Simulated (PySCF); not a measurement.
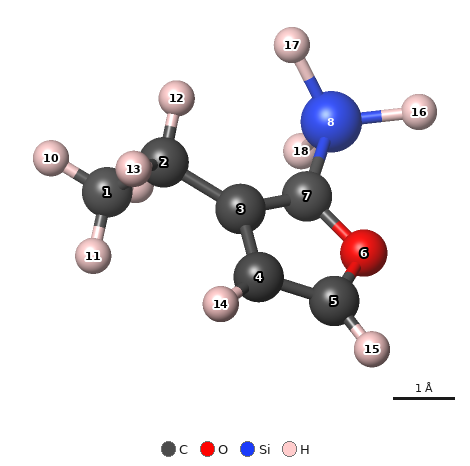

Fig. 1: The structure as given in the input (ball-and-stick view, seen at a tilt; atoms are numbered from 1 in the order of the input). Bond lengths as drawn: C–C 1.36 to 1.53 Å, C–H 1.07 to 1.09 Å, C–O 1.34 to 1.36 Å, C–Si 1.87 Å and H–Si 1.46 to 1.47 Å.

**Spin–spin coupling calculation of C₆H₁₀OSi**

- system: C₆H₁₀OSi, SMILES CCc1ccoc1[SiH3]
- method: B3LYP/pcseg-1 indirect spin-spin coupling, non-relativistic, gas phase (PySCF 2.14.0)

The run did not end well. The geometry comes from this level: GFN2-xTB.

Input:
```
{"job": {"kind": "j", "xc": "B3LYP", "basis": "pcseg-1", "scf": {"max_cycle": 5}}, "charge": 0, "multiplicity": 1}
C     -1.691551    -1.294175     0.669077
C     -1.018374    -0.917619    -0.651811
C     -0.263502     0.361813    -0.523209
C     -0.731690     1.658618    -0.851669
C      0.275321     2.515906    -0.530463
O      1.321984     1.849341    -0.029642
C      1.004095     0.527793    -0.019329
Si     2.283019    -0.649520     0.667960
H     -0.942930    -1.422654     1.447346
H     -2.246938    -2.222915     0.560007
H     -2.381176    -0.512093     0.979302
H     -0.333804    -1.715775    -0.946434
H     -1.779612    -0.810972    -1.427543
H     -1.683346     1.912594    -1.273569
H      0.362271     3.582015    -0.611453
H      3.605530    -0.061872     0.465884
H      2.170189    -1.929313    -0.035379
H      2.041754    -0.864853     2.099269
```

The first line tells a small driver script what to run in PySCF; the rest is the geometry in Å.

Hardware: 1 CPU thread, shared host.

Launched with:
```bash
OMP_NUM_THREADS=1 python <driver script> task.json out
```

The program's output:
```
final grid: 144104 points
cycle   1  E = -599.2461110435  dE =  1.137e+00  |g| = 4.744e-01  |ddm| = 4.470e+00
cycle   2  E = -599.2167471255  dE =  2.936e-02  |g| = 6.162e-01  |ddm| = 1.083e+00
cycle   3  E = -599.3003013485  dE = -8.355e-02  |g| = 8.471e-02  |ddm| = 5.961e-01
cycle   4  E = -599.3013557235  dE = -1.054e-03  |g| = 4.206e-02  |ddm| = 9.354e-02
cycle   5  E = -599.3017128611  dE = -3.571e-04  |g| = 1.410e-02  |ddm| = 5.283e-02
SCF not converged, last energy = -599.3017128611
```

Outcome:

```tsv
quantity	value
outcome	not converged
total energy	−599.301713 hartree
HOMO	−6.30 eV
LUMO	−0.27 eV
dipole moment	1.23 D
wall time	4.1 s
peak memory	0.66 GiB
```

Diagnosis:

Some settings of this run were drawn to be unusual or wrong. The run did not converge. At least one of its steps failed, so the values that rest on that step are not results.

Hardware: one thread of AMD EPYC 9R45. The machine was shared with other jobs.
